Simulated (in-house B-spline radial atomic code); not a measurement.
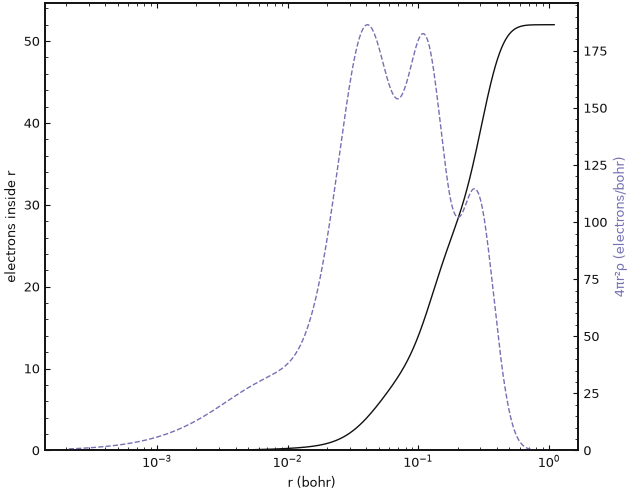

System: the Am⁴³⁺ ion, configuration 2s2 2p6 3s2 3p6 3d10 4s2 4p6 4d10 4f8 (open shells shared over both j by 2j + 1). Method: Dirac-Hartree-Fock, average of configuration, Fermi nucleus, basis-set limit; computed with an in-house B-spline radial code.

The plot shows the number of electrons inside radius r (solid) and the radial density 4πr²ρ (dashed).

### What does the plot show?

The count levels off at 52 electrons. Half of them lie within 0.180 bohr, 90 % within 0.387 bohr and 99 % within 0.550 bohr. The radial density has minima at 0.070 and 0.20 bohr, where the count stands at 8.9 and 28.3; these part the shells that the density resolves.

Time and hardware: the calculation behind this needed 0.57 s of wall time on one thread (processor not recorded).
